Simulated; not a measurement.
# Simulated STM of Ir(111)-(2x1)-Na surface alloy

What would an STM show on Ir(111)-(2x1)-Na surface alloy at several biases?

Main program and level: unnamed code; plane-wave DFT, PBE, built-in PAW, in the first sound run; inputs show where later runs differ.

## Step 1: The structure

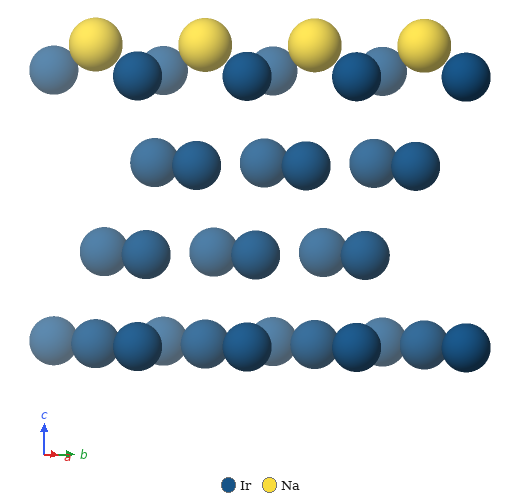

The cell as given, from the side, with the c axis up (iridium blue, sodium yellow). 1×3×1 cells are drawn. Some periodic images of atoms are drawn too.

The cell holds 8 atoms: 7 Ir and 1 Na. Cell: a = 5.431 Å, b = 2.715 Å, c = 24.351 Å, α = 90.0°, β = 90.0°, γ = 60.0°. Vacuum lies along c.

## Step 2: Relaxing the slab

The structure is relaxed first, because levels and dipoles at a surface follow the positions of the outer atoms.

The input, input.yaml:

```yaml
crystal:
  lattice:
    - [5.4305800795, 0.0, 0.0]
    - [1.3576450199, 2.3515101531, 0.0]
    - [0.0, 0.0, 24.3510751011]
  atoms:
    - { symbol: Ir, position: [0.0, 0.0, 0.3490605636] }
    - { symbol: Ir, position: [0.5, 0.0, 0.3490605636] }
    - { symbol: Ir, position: [0.16666667, 0.33333333, 0.4401047999] }
    - { symbol: Ir, position: [0.66666667, 0.33333333, 0.4401047999] }
    - { symbol: Ir, position: [0.33333333, 0.66666667, 0.5311490361] }
    - { symbol: Ir, position: [0.83333333, 0.66666667, 0.5311490361] }
    - { symbol: Ir, position: [0.0, 0.0, 0.6221932723] }
    - { symbol: Na, position: [0.5, 0.0, 0.6509394364] }
kpoints:
  mp_grid: { grid: [6, 12, 1] }
hamiltonian:
  xc: pbe
scf:
  occupations: { method: fermi_dirac, width: 0.1 }
  convergence: { dr2_threshold: 1.0e-08 }
efield:
  axis: 3
  dipole_correction: true
  ramp_position: 0.97
  ramp_width: 0.06
relax:
  f_tol: 0.015
  max_steps: 90
  constraints: [{ sites: [0, 1, 2, 3] }]
output:
  write_potential: true
  write_density: true
  volumetric_format: npy
```

Command:

```
$ dft run input.yaml --threads 4 --pin off --max-ram 6144MiB --backend cpu --events-out ev --progress --plain --runs-dir out
```

Numbers of over 12 decimals in the logs are rounded to 6 here.

Output:

```text
Engine: dft, aarch64-unknown-linux-gnu
Pseudopotentials: kind: paw
Pseudopotential: Ir, paw, valence charge 17, recommended cutoff 420 eV (normal), Ir.paw
Pseudopotential: Na, paw, valence charge 9, recommended cutoff 420 eV (normal), Na.paw
Functional definition: PBE
  parameter kappa = 0.804
  parameter beta = 0.066725
  exchange = pbe_x(kappa = kappa, mu = beta*pi^2/3)
  correlation = pbe_c(beta = beta)
Crystal: 8 atoms, lattice volume = 310.965 Å³
Basis set: ecut = 420 eV, 6111 PW (Γ), exchange–correlation on 80×40×360 points (8 copies of the dense FFT grid, shifted against one another)
Bands: 77, of which v1, the nominal top of the filled ones, is band 64 counted from 1 (63 counted from 0)
Symmetry: 2 space group operations
Space group: Pm (ITA 6), of the structure as read, at distance tolerance 6.8e-5 Å
k-points: 25 of 72 (time reversal used)
Non-local potential: Ir, projectors of the file, l = 0: 3, l = 1: 2, l = 2: 2, l = 3: 1
Non-local potential: Na, projectors of the file, l = 0: 3, l = 1: 2, l = 2: 1
PAW form: soft (Blöchl's): semilocal exchange-correlation on the pseudo side does not see the compensation charge
PAW one-centre angular grid: Ir, 590 points (default); XC on 64 Gauss nodes
PAW one-centre angular grid: Na, 110 points (default); XC on 64 Gauss nodes
Initial density: superposition of atomic densities (neutral atoms: chi_scale 0, normalization atom), corrected by the library's trained network
Initial wavefunctions: pseudopotential atomic-orbital guess
Functional: x = pbe(κ = 0.804, μ = 0.219515), c = pbe(β = 0.066725)
SCF iter   1: F=—  HF=-85029.932215 eV  |F-HF|=—  |Δ(HF+E_count)|=         —  Δρ=5.80e-3  dr2=3.16e-1  ethr=1.77e-3  p=0.126 e·Å  D=7.31e-2 V/Å  ΔV_dip=-1.78 eV  dr2_dipole=5.46e-2  V_vac-E_F(+/−)=3.53/5.31 eV  ⟨swp⟩=7.9  Hψ=8279  notcnv=0  defer=16
efield: sawtooth ramp at fractional position 0.9700 (set: `efield.ramp_position`, or a place that a band, a saddle search or an elastic batch's reference lends), width 0.0600; the density the first Hamiltonian is built on has a dipole p = 0.126 e·Å; the dipole correction subtracts the counter field D = 7.31e-2 V/Å, which shifts the + side's vacuum level by -1.78 eV against the − side's; the planar-averaged density in the ramp window peaks in size at 2.3e-5 e/Å³
preconditioner: auto → LDOS  [metal: Δε(μ)=0.004 eV  Ē_g=7.702 eV  σ=0.100 eV  W_gap=0.01  n_scr=54 (ndim 8)  ℏωp=17.6 eV  f_vac=0.570  D(μ)=8.92/eV (n_scr^D=46)  β→1.0]
SCF iter   2: F=—  HF=-85029.937015 eV  |F-HF|=—  |Δ(HF+E_count)|=   4.80e-3  Δρ=3.29e-3  dr2=3.42e-2  ethr=2.47e-4  p=0.121 e·Å  D=7.06e-2 V/Å  ΔV_dip=-1.72 eV  dr2_dipole=2.83e-4  V_vac-E_F(+/−)=3.71/5.43 eV  ⟨swp⟩=2.6  Hψ=3235  notcnv=0  defer=27
SCF iter   3: F=—  HF=-85029.931069 eV  |F-HF|=—  |Δ(HF+E_count)|=   5.95e-3  Δρ=1.26e-3  dr2=7.77e-3  ethr=2.67e-5  p=0.125 e·Å  D=7.28e-2 V/Å  ΔV_dip=-1.77 eV  dr2_dipole=9.48e-5  V_vac-E_F(+/−)=3.70/5.47 eV  ⟨swp⟩=2.4  Hψ=3568  notcnv=0  defer=27
SCF iter   4: F=—  HF=-85029.929659 eV  |F-HF|=—  |Δ(HF+E_count)|=   1.41e-3  Δρ=2.99e-4  dr2=4.24e-4  ethr=6.07e-6  p=0.123 e·Å  D=7.17e-2 V/Å  ΔV_dip=-1.75 eV  dr2_dipole=1.18e-5  V_vac-E_F(+/−)=3.72/5.46 eV  ⟨swp⟩=2.6  Hψ=3051  notcnv=0  defer=27
SCF iter   5: F=—  HF=-85029.929644 eV  |F-HF|=—  |Δ(HF+E_count)|=   1.50e-5  Δρ=8.99e-5  dr2=5.59e-5  ethr=3.31e-7  p=0.123 e·Å  D=7.14e-2 V/Å  ΔV_dip=-1.74 eV  dr2_dipole=3.00e-7  V_vac-E_F(+/−)=3.73/5.47 eV  ⟨swp⟩=2.2  Hψ=3157  notcnv=0  defer=27
SCF iter   6: F=—  HF=-85029.929653 eV  |F-HF|=—  |Δ(HF+E_count)|=   8.81e-6  Δρ=2.82e-5  dr2=5.25e-6  ethr=4.36e-8  p=0.122 e·Å  D=7.11e-2 V/Å  ΔV_dip=-1.73 eV  dr2_dipole=1.31e-8  V_vac-E_F(+/−)=3.74/5.47 eV  ⟨swp⟩=2.3  Hψ=2788  notcnv=0  defer=27
SCF iter   7: F=—  HF=-85029.929663 eV  |F-HF|=—  |Δ(HF+E_count)|=   9.96e-6  Δρ=1.16e-5  dr2=5.11e-7  ethr=4.10e-9  p=0.122 e·Å  D=7.10e-2 V/Å  ΔV_dip=-1.73 eV  dr2_dipole=2.66e-8  V_vac-E_F(+/−)=3.74/5.47 eV  ⟨swp⟩=2.7  Hψ=3192  notcnv=0  defer=27
SCF iter   8: F=—  HF=-85029.929663 eV  |F-HF|=—  |Δ(HF+E_count)|=   7.11e-7  Δρ=3.31e-6  dr2=6.75e-8  ethr=3.99e-10  p=0.122 e·Å  D=7.10e-2 V/Å  ΔV_dip=-1.73 eV  dr2_dipole=5.21e-9  V_vac-E_F(+/−)=3.74/5.47 eV  ⟨swp⟩=2.5  Hψ=2890  notcnv=0  defer=27
SCF iter   9: F=-85029.929663 eV  HF=-85029.929663 eV  |F-HF|=1.72e-8  |Δ(HF+E_count)|=   1.10e-7  Δρ=9.97e-7  dr2=6.75e-9  ethr=7.81e-12  p=0.122 e·Å  D=7.09e-2 V/Å  ΔV_dip=-1.73 eV  dr2_dipole=3.60e-10  V_vac-E_F(+/−)=3.74/5.47 eV  ⟨swp⟩=10.8  Hψ=13989  notcnv=0
SCF 1 converged in 9 iterations: F = -85029.929663 eV  dr2 = 6.75e-9
  greatest PAW one-centre occupation: 1.000 electrons in one spin orbital (limit 2), on the Ir atom at site 2 (counted from 0), in its partial waves of l = 0
relax step   1: F+E_penalty+E_count = -85029.92966346 eV  Δ(F+E_penalty+E_count) = +0.000e0 eV  max|allowed force component| = 1.064e0 eV/Å  Δτ_max = 0.0000 Å  (9 SCF iters, accepted)
Initial density: handed on by an earlier stage of this run
Initial wavefunctions: those handed on with the density
SCF iter   1: F=—  HF=-85030.076173 eV  |F-HF|=—  |Δ(HF+E_count)|=         —  Δρ=1.11e-2  dr2=4.71e0  ethr=3.10e-3  p=0.122 e·Å  D=7.09e-2 V/Å  ΔV_dip=-1.73 eV  dr2_dipole=2.05e0  V_vac-E_F(+/−)=3.68/5.41 eV  ⟨swp⟩=4.8  Hψ=4589  notcnv=0  defer=12
efield: sawtooth ramp at fractional position 0.9700 (set: `efield.ramp_position`, or a place that a band, a saddle search or an elastic batch's reference lends), width 0.0600; the density the first Hamiltonian is built on has a dipole p = 0.122 e·Å; the dipole correction subtracts the counter field D = 7.09e-2 V/Å, which shifts the + side's vacuum level by -1.73 eV against the − side's; the planar-averaged density in the ramp window peaks in size at 5.1e-6 e/Å³
preconditioner: auto → LDOS  [metal: Δε(μ)=0.013 eV  Ē_g=7.802 eV  σ=0.100 eV  W_gap=0.03  n_scr=54 (ndim 8)  ℏωp=17.6 eV  f_vac=0.571  D(μ)=9.50/eV (n_scr^D=54)  β→1.0]
SCF iter   2: F=—  HF=-85030.026339 eV  |F-HF|=—  |Δ(HF+E_count)|=   4.98e-2  Δρ=4.43e-3  dr2=1.57e-1  ethr=3.10e-3  p=0.157 e·Å  D=9.15e-2 V/Å  ΔV_dip=-2.23 eV  dr2_dipole=2.24e-2  V_vac-E_F(+/−)=3.28/5.50 eV  ⟨swp⟩=2.1  Hψ=2347  notcnv=0  defer=24
SCF iter   3: F=—  HF=-85030.009749 eV  |F-HF|=—  |Δ(HF+E_count)|=   1.66e-2  Δρ=2.58e-3  dr2=6.47e-2  ethr=1.23e-4  p=0.150 e·Å  D=8.73e-2 V/Å  ΔV_dip=-2.13 eV  dr2_dipole=3.32e-4  V_vac-E_F(+/−)=3.36/5.49 eV  ⟨swp⟩=3.0  Hψ=3799  notcnv=0  defer=25
[...]
SCF iter   7: F=—  HF=-85030.046083 eV  |F-HF|=—  |Δ(HF+E_count)|=   8.35e-7  Δρ=9.14e-6  dr2=4.78e-7  ethr=1.70e-9  p=0.164 e·Å  D=9.52e-2 V/Å  ΔV_dip=-2.32 eV  dr2_dipole=8.05e-9  V_vac-E_F(+/−)=3.17/5.48 eV  ⟨swp⟩=2.9  Hψ=3558  notcnv=0  defer=23
SCF iter   8: F=—  HF=-85030.046084 eV  |F-HF|=—  |Δ(HF+E_count)|=   3.92e-7  Δρ=3.44e-6  dr2=7.31e-8  ethr=1.12e-10  p=0.164 e·Å  D=9.52e-2 V/Å  ΔV_dip=-2.32 eV  dr2_dipole=5.23e-13  V_vac-E_F(+/−)=3.16/5.48 eV  ⟨swp⟩=3.3  Hψ=4092  notcnv=0  defer=23
SCF iter   9: F=—  HF=-85030.046084 eV  |F-HF|=—  |Δ(HF+E_count)|=   1.23e-7  Δρ=1.38e-6  dr2=1.53e-8  ethr=1.71e-11  p=0.164 e·Å  D=9.53e-2 V/Å  ΔV_dip=-2.32 eV  dr2_dipole=6.17e-11  V_vac-E_F(+/−)=3.16/5.48 eV  ⟨swp⟩=3.0  Hψ=4191  notcnv=0  defer=23
SCF iter  10: F=-85030.046084 eV  HF=-85030.046084 eV  |F-HF|=3.16e-9  |Δ(HF+E_count)|=   2.50e-8  Δρ=4.37e-7  dr2=1.28e-9  ethr=2.34e-12  p=0.164 e·Å  D=9.53e-2 V/Å  ΔV_dip=-2.32 eV  dr2_dipole=1.01e-10  V_vac-E_F(+/−)=3.16/5.48 eV  ⟨swp⟩=10.0  Hψ=13125  notcnv=0
SCF 3 converged in 10 iterations: F = -85030.046084 eV  dr2 = 1.28e-9
relax step   3: F+E_penalty+E_count = -85030.04608372 eV  Δ(F+E_penalty+E_count) = -5.042e-2 eV  max|allowed force component| = 7.354e-2 eV/Å  Δτ_max = 0.1952 Å  (10 SCF iters, accepted)
[...]
relax step   4: F+E_penalty+E_count = -85030.04742129 eV  Δ(F+E_penalty+E_count) = -1.338e-3 eV  max|allowed force component| = 2.919e-2 eV/Å  Δτ_max = 0.0404 Å  (8 SCF iters, accepted)
SCF iter   1: F=—  HF=-85030.047722 eV  |F-HF|=—  |Δ(HF+E_count)|=         —  Δρ=3.79e-4  dr2=8.89e-4  ethr=9.73e-6  p=0.160 e·Å  D=9.30e-2 V/Å  ΔV_dip=-2.27 eV  dr2_dipole=2.60e-4  V_vac-E_F(+/−)=3.22/5.48 eV  ⟨swp⟩=2.0  Hψ=3515  notcnv=0  defer=25
efield: sawtooth ramp at fractional position 0.9700 (set: `efield.ramp_position`, or a place that a band, a saddle search or an elastic batch's reference lends), width 0.0600; the density the first Hamiltonian is built on has a dipole p = 0.160 e·Å; the dipole correction subtracts the counter field D = 9.30e-2 V/Å, which shifts the + side's vacuum level by -2.27 eV against the − side's; the planar-averaged density in the ramp window peaks in size at 6.5e-6 e/Å³
preconditioner: auto → LDOS  [metal: Δε(μ)=0.027 eV  Ē_g=7.694 eV  σ=0.100 eV  W_gap=0.07  n_scr=54 (ndim 8)  ℏωp=17.6 eV  f_vac=0.565  D(μ)=9.16/eV (n_scr^D=46)  β→1.0]
SCF iter   2: F=—  HF=-85030.047675 eV  |F-HF|=—  |Δ(HF+E_count)|=   4.71e-5  Δρ=1.43e-4  dr2=1.00e-4  ethr=6.94e-7  p=0.160 e·Å  D=9.33e-2 V/Å  ΔV_dip=-2.27 eV  dr2_dipole=3.33e-6  V_vac-E_F(+/−)=3.21/5.48 eV  ⟨swp⟩=2.0  Hψ=2944  notcnv=0  defer=25
SCF iter   3: F=—  HF=-85030.047660 eV  |F-HF|=—  |Δ(HF+E_count)|=   1.51e-5  Δρ=6.58e-5  dr2=3.08e-5  ethr=7.83e-8  p=0.160 e·Å  D=9.32e-2 V/Å  ΔV_dip=-2.27 eV  dr2_dipole=2.63e-7  V_vac-E_F(+/−)=3.21/5.48 eV  ⟨swp⟩=3.2  Hψ=3995  notcnv=0  defer=25
SCF iter   4: F=—  HF=-85030.047668 eV  |F-HF|=—  |Δ(HF+E_count)|=   8.15e-6  Δρ=1.70e-5  dr2=1.79e-6  ethr=2.41e-8  p=0.160 e·Å  D=9.32e-2 V/Å  ΔV_dip=-2.27 eV  dr2_dipole=2.71e-8  V_vac-E_F(+/−)=3.21/5.48 eV  ⟨swp⟩=2.3  Hψ=2888  notcnv=0  defer=25
SCF iter   5: F=—  HF=-85030.047662 eV  |F-HF|=—  |Δ(HF+E_count)|=   5.62e-6  Δρ=6.12e-6  dr2=2.70e-7  ethr=1.40e-9  p=0.160 e·Å  D=9.32e-2 V/Å  ΔV_dip=-2.27 eV  dr2_dipole=4.63e-12  V_vac-E_F(+/−)=3.21/5.48 eV  ⟨swp⟩=2.2  Hψ=2932  notcnv=0  defer=25
SCF iter   6: F=—  HF=-85030.047662 eV  |F-HF|=—  |Δ(HF+E_count)|=   1.35e-7  Δρ=2.09e-6  dr2=2.85e-8  ethr=2.11e-10  p=0.160 e·Å  D=9.32e-2 V/Å  ΔV_dip=-2.27 eV  dr2_dipole=6.13e-10  V_vac-E_F(+/−)=3.21/5.48 eV  ⟨swp⟩=2.4  Hψ=3048  notcnv=0  defer=25
SCF iter   7: F=-85030.047662 eV  HF=-85030.047662 eV  |F-HF|=7.16e-9  |Δ(HF+E_count)|=   2.83e-8  Δρ=6.72e-7  dr2=1.72e-9  ethr=7.81e-12  p=0.160 e·Å  D=9.32e-2 V/Å  ΔV_dip=-2.27 eV  dr2_dipole=2.44e-11  V_vac-E_F(+/−)=3.21/5.48 eV  ⟨swp⟩=10.3  Hψ=13621  notcnv=0
SCF 5 converged in 7 iterations: F = -85030.047662 eV  dr2 = 1.72e-9
relax step   5: F+E_penalty+E_count = -85030.04766237 eV  Δ(F+E_penalty+E_count) = -2.411e-4 eV  max|allowed force component| = 1.063e-2 eV/Å  Δτ_max = 0.0069 Å  (7 SCF iters, accepted)
NSCF: frozen V_eff on 25 k-points
the band table was solved once a step of the walk had ended and its energy, with any forces and stress, was formed, with the checks that follow a solve (9444 applications of the Hamiltonian). They found nothing against the state; the energy, forces and stress were not computed again (output.eigenvalues in the input reference)
WARN: The output density's exchange-correlation potential varies sharply where the density is thin. Do not read a vacuum level from v_tot or v_xc, or from such a field of the output density. On a cell that repeats whose density bears no net charge and no dipole along the vacuum's axis use v_es (v_loc + v_h of the components); under efield.dipole_correction with no amplitude use v_es + v_field, which holds any externa [...]
SCF converged after 7 iterations
Free energy (F): -85030.047662 eV
Harris-Foulkes:  -85030.047662 eV  (|F-HF|=7.16e-9)
Internal energy: -85029.744287 eV  (E = F + TS)
E sigma→0 (E₀):  -85029.895975 eV
Entropy (-TS):   -0.303375 eV (-37.922 meV/atom)
Fermi energy:    5.724552 eV
Dipole field:    D = 0.093200 V/Å  (p = 0.160165 e·Å, saw-weighted, corrected)
Work function:   Φ+ = 3.2136 eV   Φ− = 5.4832 eV
Levels:          The Fermi level and band energies are counted from a zero that moves with the ramp; work functions are not
--- Per-component energies (eV) ---
  E_band       = -3105.612760
  E_kinetic    = 4471.975301
  E_local      = -203199.349935  (includes V_loc(G=0)·N_el)
  E_nonlocal   = 627.377522
  E_hartree    = 99397.006558
  E_xc         = -1908.525733
  E_vxc        = -2142.141834  (∫ρ·V_xc dr)
  E_paw        = -64827.254598  (= ΣΔE_a)
  E_vpaw       = -1663.458561  (= ΣTr[D̂ρ^β])
  E_aug_tail   = 0.000365  (compensation charges beyond the density's cutoff)
  E_efield     = 0.007464  (sawtooth field / dipole correction)
  E_vefield    = 5.970248  (∫n·V_field dr)
  E_ewald      = 80409.018768
  E_smearing   = -0.303375  (= −TS)
  E_closure    = -0.000000  (closes the sum)
  Σ components = -85030.047662   (vs F -85030.047662, Δ=0.00e0)
--- Forces (eV/Å), atoms counted from 1 ---
  atom   1  Ir     0.06465798    -0.03733030     0.15496676
  atom   2  Ir    -0.05046881     0.02913818     0.24795708
  atom   3  Ir     0.04385270    -0.02531837    -0.33638572
  atom   4  Ir    -0.07167450     0.04138129    -0.07280329
  atom   5  Ir    -0.00354244     0.00204523     0.01062623
  atom   6  Ir     0.00702833    -0.00405781     0.00128145
  atom   7  Ir     0.00526742    -0.00304115    -0.00599727
  atom   8  Na     0.00488315    -0.00281929     0.00035646
  max |Σ_I F_I| component: 3.84e-6 eV/Å
--- Band table (eV; the first three rows and the last of 25) ---
  k-point 0: bands = [... 60 lower, 5.0932, 5.3962, 5.6360, 5.8492, 5.9380, 6.0797, 6.4020, 6.4261, ... 9 higher]
  k-point 1: bands = [... 60 lower, 5.0322, 5.0959, 5.4238, 5.5380, 5.6488, 6.0191, 6.2439, 6.2813, ... 9 higher]
  k-point 2: bands = [... 60 lower, 4.5886, 4.6988, 5.0483, 5.1458, 5.4378, 5.5987, 5.8407, 6.2543, ... 9 higher]
  k-point 24: bands = [... 60 lower, 5.0978, 5.1147, 6.0127, 6.1359, 6.4924, 6.7671, 7.0625, 8.2697, ... 9 higher]
--- Relaxed structure (5 steps of the walk, 5 accepted, 0 SCFs on fresh bases) ---
  F+E_penalty+E_count = -85030.04766237 eV   max|allowed force component| = 1.063e-2 eV/Å
  atoms:
    - { symbol: Ir, position: [0.0, 0.0, 0.3490605636] }
    - { symbol: Ir, position: [0.500000, 0, 0.3490605636] }
    - { symbol: Ir, position: [0.166667, 0.333333, 0.440105] }
    - { symbol: Ir, position: [0.666667, 0.333333, 0.440105] }
    - { symbol: Ir, position: [0.330564, 0.669436, 0.530741] }
    - { symbol: Ir, position: [0.827871, 0.672129, 0.531818] }
    - { symbol: Ir, position: [0.022615, -0.022615, 0.618494] }
    - { symbol: Na, position: [0.518906, -0.018906, 0.662939] }
```

Wall time 72 s (4 threads of Arm Neoverse V2, shared host); peak memory 0.99 GiB; 4.6 min of CPU time.

Relaxation path:

```
step  energy less that of the first step (eV)  largest force component (eV/Å)
   1                                   0.0000                          1.0644
   2                                  -0.0660                          1.0398
   3                                  -0.1164                          0.0735
   4                                  -0.1178                          0.0292
   5                                  -0.1180                          0.0106
```

The run keeps the 2 symmetry operations that it works with, so distortions that break them were not tested.

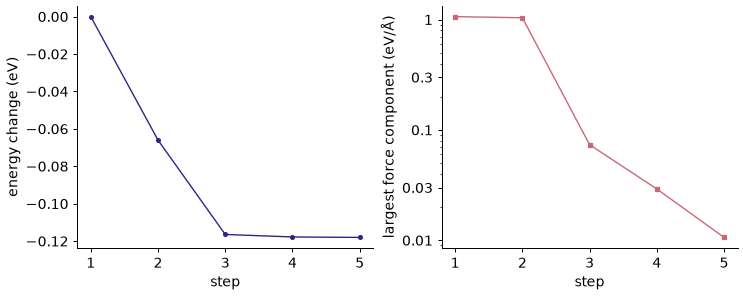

Energy and largest force along the relaxation.

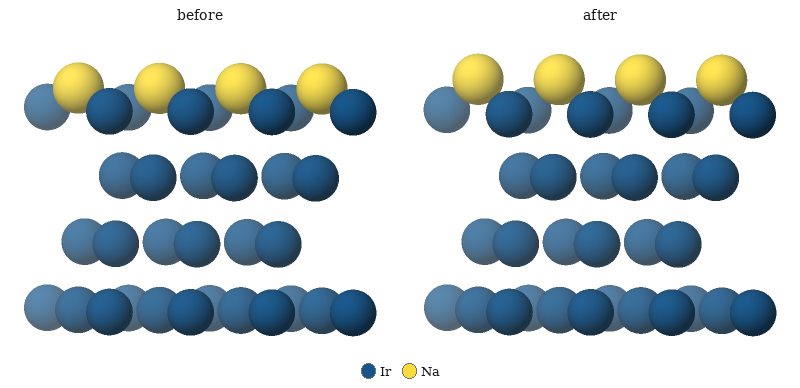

The structure before and after the relaxation, drawn at the same scale.

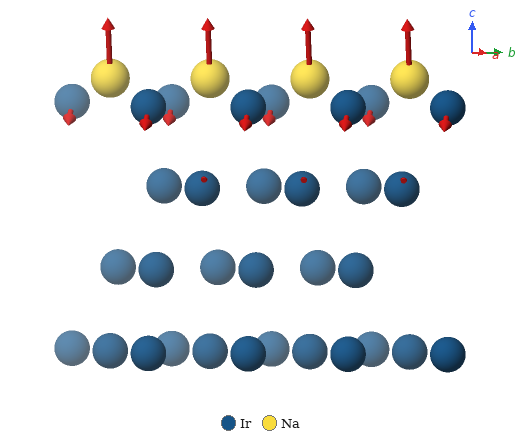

Displacements in the relaxation, exaggerated; the longest in the cell stands for 0.31 Å. 1×3×1 cells are drawn. Some periodic images of atoms are drawn too.

The atoms that moved most (Å):

```
atom      dx      dy      dz  length
 Na8   0.077  -0.044   0.292   0.305
 Ir7   0.092  -0.053  -0.090   0.139
 Ir6  -0.022   0.013   0.016   0.030
 Ir5  -0.011   0.007  -0.010   0.016
```

This step gave:

```
energy at zero smearing        : -85029.8960 eV
work function, upper face      : 3.214 eV
work function, lower face      : 5.483 eV
dipole along the normal        : 0.1602 e·Å
step between the vacuum levels : -2.270 eV
```

The relaxation took 5 steps and lowered the energy by 0.12 eV; the largest force on the free atoms ends at 0.011 eV/Å.

The work function of the upper face is 3.21 eV.

(Part 1 of 3 ends here.)

[Logs are printed without paths, hosts, clocks, repeated set-up lines and the standing remarks that a program may print on its own settings, such as how far it seeks lower states.]

[Hosts, paths, dates, database ids (printed as entryN), source tags and the programs' standing remarks are cut or masked in the printed files.]
